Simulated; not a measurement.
# Structure: 1T-ZnBr₂ 6 layers

1T-ZnBr₂ 6 layers; a = 3.744 Å in the plane. This is the relaxed structure, by PBE with D3(BJ) dispersion.

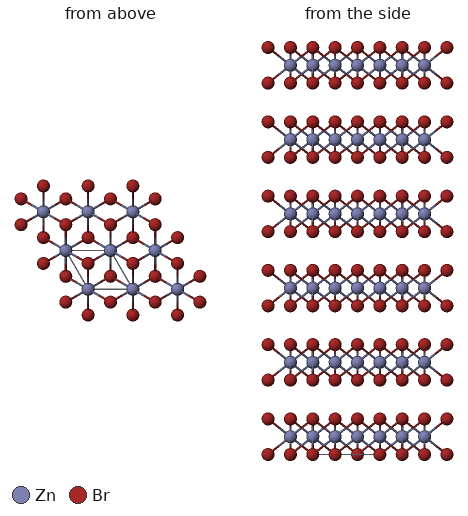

Six layers lie on one another. The gap between them, from the highest nuclei of one to the lowest of the next, measures 3.24 or 3.25 Å, and no bonds cross it. The closest atoms on its two sides are 3.91 Å apart. Around each Zn lie six Br, at the corners of an octahedron, 2.62–2.63 Å away. Seen from above, the upper and lower neighbours of Zn show at different places, turned by about 60°, which tells the octahedron from a prism.

Cost of the run (cell relaxation, PBE-D3(BJ), ZnBr2, 18 atoms, k-mesh 12×12×1, cutoff 420 eV): 12 min of wall time on 4 threads of Arm Neoverse V1, shared host.
